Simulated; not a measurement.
# Quasiparticle gap of Y2CF2 (MXene monolayer), part 2 of 2

How far does one-shot GW move the PBE gap of Y2CF2 (MXene monolayer)?

PBE, then G0W0 on it, plane waves, PAW. Known limits of the many-body steps: finite bands, screening cutoff and k mesh; no spin-orbit coupling in G0W0; screening cutoff under 40 eV in some runs.

So far. Step 3 (Bands along the symmetry lines): Over mesh and path the gap is 1.111 eV, from k = Γ to k = (0.500, 0.000, 0.000). The least direct gap found is 1.277 eV, at k = (0.500, 0.000, 0.000). The program's warnings for this run: xc potential rough in thin density.

## Step 4: G0W0 on the 6×6×1 mesh

G0W0 replaces the xc potential by a self-energy built once from the orbitals of the start. Levels are corrected in the window of bands that the input names, at points of the mesh.

This step: G0W0 on PBE, plane waves, PAW.

The input, input.yaml:

```yaml
crystal:
  lattice:
    - [3.5545917742, 0.0, 0.0]
    - [-1.7772958871, 3.0783667766, 0.0]
    - [0.0, 0.0, 33.4]
  atoms:
    - { symbol: C, position: [0.0, 0.0, 0.5] }
    - { symbol: "Y", position: [0.3333333333, 0.6666666667, 0.5410538645] }
    - { symbol: "Y", position: [0.6666666667, 0.3333333333, 0.4589461355] }
    - { symbol: F, position: [0.6666666667, 0.3333333333, 0.5762566794] }
    - { symbol: F, position: [0.3333333333, 0.6666666667, 0.4237433206] }
  periodic: [true, true, false]
kpoints:
  mp_grid: { grid: [6, 6, 1] }
hamiltonian:
  xc: pbe
scf:
  occupations: { method: fixed }
  convergence: { dr2_threshold: 1.0e-10 }
gw:
  n_empty_bands: 293
  ecut_chi: 50.0
  qp_bands: [v2, c2]
  qp_kpoints: band_edges
  screening: { model: contour_deformation }
```

Started as:

```bash
dft run input.yaml --threads 4 --pin off --max-ram 17510MiB --backend cpu --events-out ev --progress --plain --runs-dir out
```

Numbers of over 12 decimals in the logs are rounded to 6 here.

What it wrote:

```text
[...]
Crystal: 5 atoms, lattice volume = 365.474 Å³
Basis set: ecut = 420 eV, 7053 PW (Γ)
Bands: 25, of which v1, the nominal top of the filled ones, is band 20 counted from 1 (19 counted from 0)
Symmetry: 12 space group operations
[...]
k-points: 7 of 36
[...]
SCF iter   1: F=—  HF=-9571.436690 eV  |F-HF|=—  |Δ(HF+E_count)|=         —  Δρ=2.21e-3  dr2=1.72e-2  ethr=1.77e-3  ⟨swp⟩=7.0  Hψ=919  notcnv=0  defer=20
[...]
SCF iter  11: F=-9571.433759 eV  HF=-9571.433759 eV  |F-HF|=5.28e-11  |Δ(HF+E_count)|=  9.09e-12  Δρ=3.53e-8  dr2=3.99e-12  ethr=1.00e-12  ⟨swp⟩=3.0  Hψ=363  notcnv=0
SCF 1 converged in 11 iterations: F = -9571.433759 eV  dr2 = 3.99e-12
[...]
G₀W₀ screening: q 1/7
[... further progress lines ...]
SCF converged after 11 iterations
Free energy (F): -9571.433759 eV
[...]
Internal energy: -9571.433759 eV  (E = F + TS)
E sigma→0 (E₀):  -9571.433759 eV
Fermi energy:    -4.278027 eV
[...]
--- Band table (eV; the first three rows and the last of 7) ---
  k-point 0: bands = [... 16 lower, -9.8752, -5.7817, -4.2780, -4.2780, -1.4474 (-1.4474°), -1.2810, -1.1059, -1.1059, ... 1 higher]
  k-point 1: bands = [... 16 lower, -9.7821, -5.4890, -4.9435, -4.3606, -1.8942, -1.1492 (-1.1492°), -0.8637, -0.6837, ... 1 higher]
  k-point 2: bands = [... 16 lower, -9.8802, -5.6836, -5.0485, -4.4365, -2.8111, -0.4433, 0.1360 (0.1360°), 0.2593, ... 1 higher]
  k-point 6: bands = [... 16 lower, -9.8061, -5.5144, -5.5144, -4.9003, -1.2726, -0.2886, -0.2886, 0.3845, ... 1 higher]
  ° read free of the cell's end (the report's vacuum.weakly_bound_levels)
--- G₀W₀: contour deformation, 7 samples at zero and on the imaginary axis and 2 off it, 36 q-points, 293 empty bands' worth ---
  eigenvalues of the whole cell's RPA ε∞ on this k-mesh (on a slab, of 1 + 4πα/V) = 1.1515, 2.9442, 2.9442; static W/v taken at q = 0 is 0.532918
  bands read: the sum over 313 bands ends inside a degenerate multiplet in 1 slot, whose members it reads at an even weight; the widest, k=6: bands 313 to 314 (counted from 1) at 1/2 each
  gw.qp_kpoints: band_edges: 7 of 7 stored k-points solved, in 1 pass; an edge of the gap read off the rows below is read off those points alone
    ik  band        ε_KS         Σx   Σc(E_QP)       V_xc       Z   E_QP_lin       E_QP  E_QP is
     0    19     -4.2780   -17.1634     1.9097   -15.1534  0.6921    -4.3789    -4.3783  root
     0    20     -4.2780   -17.1634     1.9097   -15.1534  0.6921    -4.3789    -4.3783  root
     0    21     -1.4474    -3.7707    -2.7365    -6.9892  0.7860    -0.9492    -0.9654  root
     0    22     -1.2810    -3.9762    -2.7049    -7.1976  0.7820    -0.7447    -0.7645  root
     1    19     -4.9435   -16.4867     2.0399   -14.2589  0.6794    -5.1339    -5.1313  root
     1    20     -4.3606   -16.9000     1.8932   -14.9028  0.6907    -4.4652    -4.4645  root
     1    21     -1.8942    -8.4489    -4.2431   -13.5194  0.7114    -0.9897    -1.0667  root
     1    22     -1.1492    -5.1762    -3.3258    -9.1057  0.7557    -0.5173    -0.5456  root
     2    19     -5.0485   -17.1598     2.3602   -14.5150  0.6820    -5.3392    -5.3331  root
     2    20     -4.4365   -16.9026     1.9447   -14.8454  0.6888    -4.5497    -4.5489  root
     2    21     -2.8111    -8.7204    -3.8479   -13.3436  0.7201    -1.9782    -2.0357  root
     2    22     -0.4433    -6.7678    -3.9895   -11.5045  0.7208     0.3582     0.3040  root
     3    19     -4.9059   -17.0783     2.2859   -14.5419  0.6842    -5.1608    -5.1563  root
     3    20     -4.4448   -17.0610     1.9852   -14.9591  0.6885    -4.5623    -4.5615  root
     3    21     -3.1674    -8.8427    -3.6718   -13.2645  0.7224    -2.3668    -2.4175  root
     3    22      0.0519    -7.7506    -4.7331   -13.3945  0.7050     1.0578     0.9627  root
     4    19     -5.1668   -17.1489     2.3470   -14.4902  0.6813    -5.4861    -5.4785  root
     4    20     -4.7318   -16.3410     1.8623   -14.3405  0.6842    -4.8712    -4.8699  root
     4    21     -1.6423    -8.3115    -4.3464   -13.4829  0.7036    -0.7380    -0.8173  root
     4    22     -1.6317    -9.5878    -4.1131   -14.5454  0.6974    -0.7008    -0.7871  root
     5    19     -4.9963   -16.3969     2.0174   -14.1804  0.6792    -5.1982    -5.1953  root
     5    20     -4.9156   -16.9256     2.2469   -14.4407  0.6829    -5.1576    -5.1535  root
     5    21     -2.2110    -9.2024    -3.9300   -13.9459  0.7089    -1.3227    -1.3973  root
     5    22     -0.4712    -8.7805    -4.6299   -14.2926  0.6781     0.4587     0.4110  root
     6    19     -5.5144   -16.9221     2.4701   -14.1913  0.6591    -5.7808    -5.7751  root
     6    20     -4.9003   -16.7489     2.2420   -14.2571  0.6843    -5.1546    -5.1501  root
     6    21     -1.2726    -8.5919    -4.5121   -13.9268  0.6932    -0.3667    -0.4499  root
     6    22     -0.2886    -8.7291    -4.7345   -14.4152  0.6620     0.6763     0.6629  root
```

The job ended after 73 s (4 threads of Arm Neoverse V1, shared host; peak memory 1.9 GiB).

Numbers from this step:

```
bands summed                                    : 313
plane waves in the screening matrix             : 279
q-points in the mesh                            : 36
G0W0 gap over the corrected points              : 1.961 eV
k of the valence top                            : 0, 0, 0
k of the conduction bottom                      : 0, -0.5, 0
starting gap on the mesh                        : 1.111 eV
Z at the valence top                            : 0.6921
Z at the conduction bottom                      : 0.7224
least direct G0W0 gap over the corrected points : 2.144 eV
```

Over all 7 irreducible mesh points the G0W0 gap is 1.961 eV, from k = Γ to k = (0.000, -0.500, 0.000). The PBE gap of this run on the mesh is 1.111 eV. The two states that bound the G0W0 gap lie that far apart at the start, so the correction of the gap is 1.961 − 1.111 = +0.850 eV.

Labels follow the order of the start: v1 is the top filled band, c1 the lowest empty one; levels that stay degenerate share a row, the window can cut a multiplet, doubted levels are not marked in this list, bands outside the window were not corrected, and the list may be a part of the corrected levels. The levels before and after the correction (eV, zero at the valence-band top of each column):

|  | conduction bottom | valence top |
| --- | --- | --- |
| Kohn-Sham | 1.11 | 0.00 |
| G0W0 | 1.96 | 0.00 |

|  | level | occupation | energy (eV) |
| --- | --- | --- | --- |
| Kohn-Sham | Γ v2-v1 | 2 | 0.000 |
| Kohn-Sham | Γ c1 | 0 | 2.831 |
| Kohn-Sham | Γ c2 | 0 | 2.997 |
| Kohn-Sham | (0 -0.5 0) v2 | 2 | -0.628 |
| Kohn-Sham | (0 -0.5 0) v1 | 2 | -0.167 |
| Kohn-Sham | (0 -0.5 0) c1 | 0 | 1.111 |
| Kohn-Sham | (0 -0.5 0) c2 | 0 | 4.330 |
| G0W0 | Γ v2-v1 | 2 | 0.000 |
| G0W0 | Γ c1 | 0 | 3.413 |
| G0W0 | Γ c2 | 0 | 3.614 |
| G0W0 | (0 -0.5 0) v2 | 2 | -0.778 |
| G0W0 | (0 -0.5 0) v1 | 2 | -0.183 |
| G0W0 | (0 -0.5 0) c1 | 0 | 1.961 |
| G0W0 | (0 -0.5 0) c2 | 0 | 5.341 |

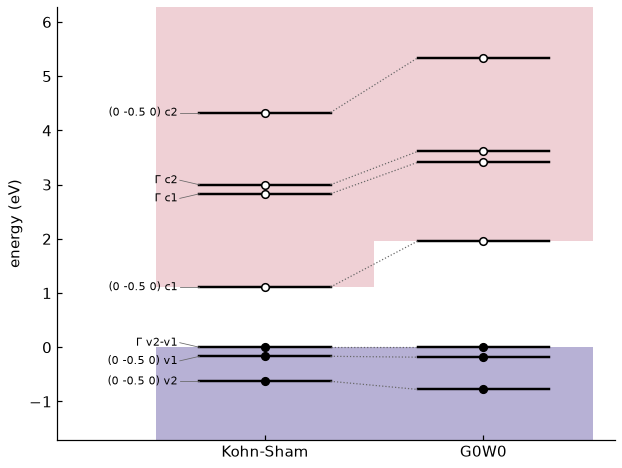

Levels before and after the correction. Shaded: valence and conduction bands. Filled marks are occupied levels, open marks empty ones.

The parts of the quasiparticle energy for the two states that bound the G0W0 gap, in eV on the run's own scale (QP = start + Σx + Σc − Vxc, with Σc at the quasiparticle energy):

| edge | k | band | start | Σx | Σc | Vxc | Z | QP |
| --- | --- | --- | --- | --- | --- | --- | --- | --- |
| valence top | Γ | 19 | −4.278 | −17.163 | 1.910 | −15.153 | 0.692 | −4.378 |
| conduction bottom | (0.000, -0.500, 0.000) | 21 | −3.167 | −8.843 | −3.672 | −13.264 | 0.722 | −2.417 |

## Step 5: Spin-orbit coupling

This run has two-component orbitals with spin-orbit coupling.

This step: DFT, PBE with spin-orbit coupling, plane waves, PAW.

input.yaml, the sections that differ from step 4:

```yaml
kpoints:
  mp_grid: { grid: [6, 6, 1] }
  band_path:
    path: [[0.0, 0.0, 0.0], [0.5, 0.0, 0.0], [0.3333333333, 0.3333333333, 0.0]]
    npoints: 1
scf:
  occupations: { method: fermi_dirac, width: 0.02 }
  n_extra_bands: 10
magnetization:
  noncollinear: true
  spin_orbit: true
output:
  eigenvalues: true
  forces: true
  stress: true
# crystal, hamiltonian: as in step 4
# gw: removed
```

What it wrote:

```text
[...]
non-collinear run that drives no moment, with spin-orbit: no starting moment large enough to seed its density (crystal.atoms[].spin), no starting occupations that ask for one, no magnetisation constraint and no magnetic field, so the semilocal B_xc is pinned to zero
Crystal: 5 atoms, lattice volume = 365.474 Å³
Basis set: ecut = 420 eV, 7053 PW (Γ), exchange–correlation on 48×48×450 points (8 copies of the dense FFT grid, shifted against one another)
Bands: 50, of which v1, the nominal top of the filled ones, is band 40 counted from 1 (39 counted from 0)
Symmetry: 12 space group operations + 12 with time reversal
[...]
k-points: 7 of 36
Projection manifold: j_resolved (fully-relativistic pseudo-atomic orbitals)
[...]
SCF iter   1: F=—  HF=-9578.474792 eV  |F-HF|=—  |Δ(HF+E_count)|=         —  Δρ=5.76e-2  dr2=2.20e1  dr2_m=0.00e0 (ungated)  ethr=3.10e-3  |M|=0.00e0 ∫|m|=0.00e0 μB  |m|>n=0.0e0 m-floor=0.0e0 τ_xc=0.0e0  β_m=0.30  ⟨swp⟩=10.7  Hψ=1187  notcnv=0
[...]
spin=Noncollinear: Resta preconditioning applied to the charge; magnetization (m_x, m_y, m_z) channels mix plain (no charge-response kernel on spin).
SCF iter   2: F=—  HF=-9573.134096 eV  |F-HF|=—  |Δ(HF+E_count)|=    5.34e0  Δρ=1.57e-2  dr2=1.19e0  dr2_m=0.00e0 (ungated)  ethr=3.10e-3  |M|=0.00e0 ∫|m|=0.00e0 μB  |m|>n=0.0e0 m-floor=0.0e0 τ_xc=0.0e0  β_m=0.32  ⟨swp⟩=4.9  Hψ=427  notcnv=0  defer=36
[...]
SCF iter   9: F=-9572.887907 eV  HF=-9572.887907 eV  |F-HF|=4.82e-9  |Δ(HF+E_count)|=   2.18e-7  Δρ=3.46e-6  dr2=4.30e-8  dr2_m=0.00e0 (ungated)  ethr=2.50e-10  |M|=0.00e0 ∫|m|=0.00e0 μB  |m|>n=0.0e0 m-floor=0.0e0 τ_xc=0.0e0  ⟨swp⟩=27.4  Hψ=1449  notcnv=0
SCF 1 converged in 9 iterations: F = -9572.887907 eV  dr2 = 4.30e-8
[...]
SCF converged after 9 iterations
Magnetization: |M| = 0.0000 μB,  M = (+0.0000, +0.0000, +0.0000) μB
Absolute magnetization: 0.0000 μB (∫|m|)
  site 0: m = (+0.0000, +0.0000, +0.0000) μB, |m| = 0.0000 μB  (R = 1.02 Å)
  site 1: m = (+0.0000, +0.0000, +0.0000) μB, |m| = 0.0000 μB  (R = 0.98 Å)
  site 2: m = (+0.0000, +0.0000, +0.0000) μB, |m| = 0.0000 μB  (R = 0.98 Å)
  site 3: m = (+0.0000, +0.0000, +0.0000) μB, |m| = 0.0000 μB  (R = 0.98 Å)
  site 4: m = (+0.0000, +0.0000, +0.0000) μB, |m| = 0.0000 μB  (R = 0.98 Å)
Free energy (F): -9572.887907 eV
[...]
Internal energy: -9572.887907 eV  (E = F + TS)
E sigma→0 (E₀):  -9572.887907 eV
Fermi energy:    -3.725096 eV
[...]
--- Forces (eV/Å), atoms counted from 1 ---
  atom   1  C      0.00000000     0.00000000     0.00000000
  atom   2  Y      0.00000000    -0.00000000     0.03152139
  atom   3  Y      0.00000000     0.00000000    -0.03152139
  atom   4  F      0.00000000    -0.00000000     0.02884826
  atom   5  F     -0.00000000     0.00000000    -0.02884826
  max |Σ_I F_I| component: 6.94e-18 eV/Å
--- 2D stress c σ (N/m, compression-positive) ---
        1.189348       0.000000       0.000000
       -0.000000       1.189348       0.000000
        0.000000       0.000000       0.000000
  P = ½ c Tr σ = 1.1893 N/m
--- Band table (eV; the first three rows and the last of 7) ---
  k-point 0: bands = [... 36 lower, -4.2804, -4.2804, -4.2738, -4.2738, -1.4489 (-1.4489°), -1.4489 (-1.4489°), -1.2825, -1.2825, ... 6 higher]
  k-point 1: bands = [... 36 lower, -4.9426, -4.9426, -4.3595, -4.3595, -1.8932, -1.8932, -1.1509 (-1.1509°), -1.1509 (-1.1509°), ... 6 higher]
  k-point 2: bands = [... 36 lower, -5.0477, -5.0477, -4.4344, -4.4344, -2.8099, -2.8099, -0.4443, -0.4443, ... 6 higher]
  k-point 6: bands = [... 36 lower, -5.4949, -5.4949, -4.8983, -4.8983, -1.2717, -1.2717, -0.2990, -0.2990, ... 6 higher]
  ° read free of the cell's end (the report's vacuum.weakly_bound_levels)
```

It took 13 s on 4 threads; peak memory 1.4 GiB.

This step gave:

| Quantity | Value |
| --- | --- |
| gap | 1.108 eV |
| valence top at | Γ |
| conduction bottom at | M |
| least direct gap | 1.275 eV |
| cell height | 33.4 Å |
| thickness between outer atoms | 5.094 Å |
| ionisation potential (top face) | 4.274 eV |
| electron affinity (top face) | 3.166 eV |

Over mesh and listed points the gap is 1.108 eV, from k = Γ to k = (0.500, 0.000, 0.000). The least direct gap found is 1.275 eV, at k = (0.500, 0.000, 0.000). PBE+SOC against PBE: 1.108 − 1.111 = −0.003 eV, with the same mesh, set of files (read in its fully relativistic form for the spin-orbit run) and cutoff, and both edges at the same k points. The spin-orbit run sees mesh and listed points alone, so its gap is an upper bound: the coupling can move an edge off these points, and the change over the zone, its sign included where it is small, is not known.

## Step 6: Side by side

Each gap is the least one over the points named; times are wall times on shared hosts, not benchmarks. A G0W0 time includes the run's own self-consistent start. Runs with listed points see these and the mesh alone, so an edge that moves elsewhere is missed. Rows marked * are further runs, not shown as steps, whose inputs differ from the G0W0 step on the same start in the columns given; solver thresholds can differ too. Rows marked ? have an edge level that the program doubts. Symmetry makes (0.500, 0.000, 0.000) and (0.000, -0.500, 0.000) one point.

| level | mesh | files, cutoff | bands summed, screening | points | gap (eV) | valence top | conduction bottom | least direct gap (eV) | time |
| --- | --- | --- | --- | --- | --- | --- | --- | --- | --- |
| PBE | 6×6×1 | soft_2 PAW, 420 eV | - | mesh and path | 1.111 | Γ | (0.500, 0.000, 0.000) | 1.277 | 3.4 s |
| PBE+SOC | 6×6×1 | soft_2 PAW, 420 eV | - | mesh and listed points | 1.108 | Γ | (0.500, 0.000, 0.000) | 1.275 | 13 s |
| G0W0@PBE*? | 6×6×1 | soft_2 PAW, 420 eV | 142, 28 eV | all 7 irreducible mesh points | 1.856 | Γ | (0.000, -0.500, 0.000) | 2.014 | 26 s |
| G0W0@PBE | 6×6×1 | soft_2 PAW, 420 eV | 313, 50 eV | all 7 irreducible mesh points | 1.961 | Γ | (0.000, -0.500, 0.000) | 2.144 | 73 s |

## Step 7: Results

| Quantity | Value |
| --- | --- |
| PBE gap over mesh and path | 1.111 eV, from k = Γ to k = (0.500, 0.000, 0.000) |
| G0W0@PBE gap over all 7 irreducible mesh points | 1.961 eV, from k = Γ to k = (0.000, -0.500, 0.000) |
| PBE+SOC gap over mesh and listed points | 1.108 eV |
| GW settings | 6×6×1 mesh, 293 empty bands, screening to 50 eV |
| known limits | finite bands, screening cutoff and k mesh; no spin-orbit coupling in G0W0; screening cutoff under 40 eV in some runs |

Over all 7 irreducible mesh points the G0W0 gap is 1.961 eV, from k = Γ to k = (0.000, -0.500, 0.000). The PBE gap of this run on the mesh is 1.111 eV. The two states that bound the G0W0 gap lie that far apart at the start, so the correction of the gap is 1.961 − 1.111 = +0.850 eV. The valence state moves by −4.378 − (−4.278) = −0.100 eV and the conduction state by −2.417 − (−3.167) = +0.750 eV, on the run's own scale; how far single levels stand from their limit in bands is not shown. Both edges that PBE shows over mesh and path lie at k points where levels were corrected. Levels at other points were not corrected, so a lower G0W0 gap elsewhere in the zone is not ruled out. From 142 bands and 28 eV to 313 bands and 50 eV the gap moves by 1.961 − 1.856 = +0.105 eV; bands and screening cutoff rise together, so their parts are not told apart. Two runs can't test a law of convergence, so the limit is not known. PBE+SOC against PBE: 1.108 − 1.111 = −0.003 eV, with the same mesh, set of files (read in its fully relativistic form for the spin-orbit run) and cutoff, and both edges at the same k points. The spin-orbit run sees mesh and listed points alone, so its gap is an upper bound: the coupling can move an edge off these points, and the change over the zone, its sign included where it is small, is not known. What spin-orbit coupling does to the G0W0 levels was not computed, so no sum with the G0W0 gap is formed. The G0W0 runs are scalar-relativistic. No pair of G0W0 runs that differ in the mesh alone is shown (6×6×1 is a supercell whose nearest images lie 21 Å apart), so the error from the mesh is not known here. G0W0 is shown with one set of atomic data (soft_2 PAW), so the error from the files is not known here. A screening cutoff under 40 eV is crude: G0W0@PBE with 142 bands at 28 eV.

[Paths, hosts, dates, memory and timing lines, banners, echoed tables and standing remarks are left out of the program output.]

[Logs are printed without paths, hosts, clocks, repeated set-up lines and the standing remarks that a program may print on its own settings, such as how far it seeks lower states.]

[Runs of the session that timed out or met a known fault of the program may be left out.]

[Cells called generated may have been cut or substituted from an entry of the Crystallography Open Database or the Materials Project.]

[Hosts, paths, dates, database ids (printed as entryN), source tags and the programs' standing remarks are cut or masked in the printed files.]
